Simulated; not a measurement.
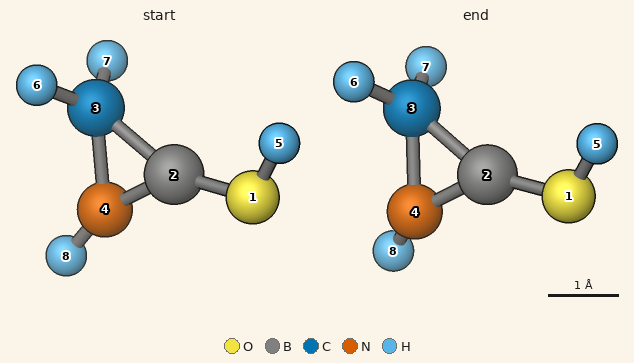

The structure of CH₄BNO before (left) and after (right) a relaxation, at one scale.

The picture is a ball-and-stick view, seen at a tilt.

The start comes from PBE-D4/def2-SVP.

All numbers below come from RKS PBE0-D4/def2-TZVP.

Input
```yaml
crystal:
  periodic: [false, false, false]
  atoms:
    - {symbol: O, position_ang: [-1.276319, 0.923273, -1.190313]}
    - {symbol: B, position_ang: [-0.439376, 0.196438, -0.402362]}
    - {symbol: C, position_ang: [0.755083, -0.030991, 0.591634]}
    - {symbol: N, position_ang: [-0.155774, -1.067226, 0.030933]}
    - {symbol: H, position_ang: [-1.051968, 1.869493, -1.165730]}
    - {symbol: H, position_ang: [1.812493, -0.053410, 0.250624]}
    - {symbol: H, position_ang: [0.666991, 0.180704, 1.678999]}
    - {symbol: H, position_ang: [-0.218829, -2.075581, 0.150414]}
basis:
  gaussian: {orbitals: def2-TZVP}
hamiltonian: {xc: pbe0, dispersion: d4}
relax: {f_tol: 0.005, max_steps: 150}
```

Run as
```bash
dft run in.yaml --threads 2 --pin off --events-out ev --progress --plain --max-ram 4352MiB
```

Q: Summarise the run.

A: The atom that moves furthest after the best rigid fit is H8 (0.19 Å). By element the largest moves are H 0.19 Å, N 0.17 Å, B 0.07 Å, O 0.05 Å, C 0.04 Å. Some distances before and after: B2–C3 1.571 → 1.543 Å, C3–H6 1.111 → 1.089 Å, N4–H8 1.017 → 1.003 Å, O1–H5 0.973 → 0.959 Å. Bond angles that change, for instance: B2–N4–H8 160.3° → 147.7°, C3–N4–H8 133.1° → 129.2°, B2–C3–H7 122.1° → 119.3°. After 17 accepted moves (20 points after the start) the energy has fallen by 0.045 eV. Largest force component: 0.71 eV/Å at the start, 0.0027 eV/Å at the end. The line search rejected the trial steps at points 10, 12, 16 of the run, counted from 0. The forces were under the threshold at step 5 (counted from 0), but the run went on from there. The run took 64 s on 2 threads of Arm Neoverse V1 (shared host).
